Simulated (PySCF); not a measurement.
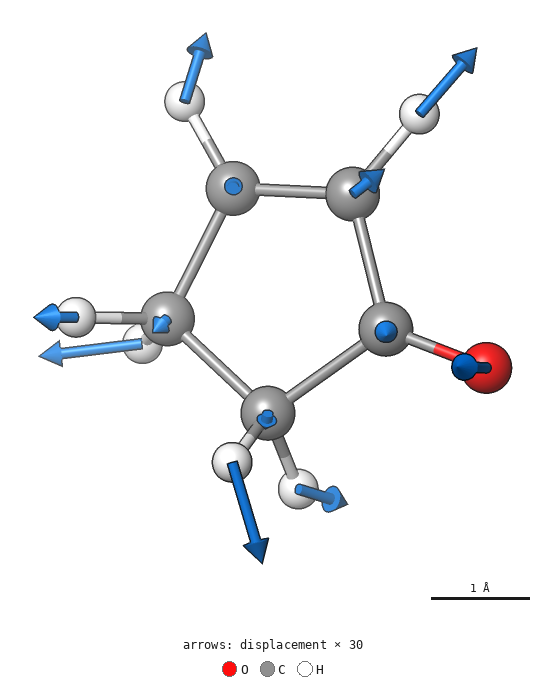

A relaxation of C5H6O. The starting structure is drawn; blue arrows show the displacements, 30 times their true length. The two geometries are superimposed by the best rigid fit.

Style: ball-and-stick. Shown from a free direction.

The start comes from GFN2-xTB.

These are results of PBE0-D3(BJ)/def2-SVP geometry optimisation, gas phase (PySCF 2.14.0, density-fitted response routines), not measurements. 

What happened in the run?

The largest moves after the best rigid fit, 0.037 Å, are those of H atoms. Largest moves by element: H 0.037 Å, O 0.033 Å, C 0.015 Å. Some distances before and after: C–H 1.077 → 1.094 Å, C–C 1.469 → 1.481 Å, C–H 1.092 → 1.104 Å, C–C 1.331 → 1.341 Å. After 7 geometry steps the energy has fallen by 0.030 eV. Largest force component: 0.6 eV/Å at the start, 0.01 eV/Å at the end. The run took roughly 40 core-seconds on a shared host.
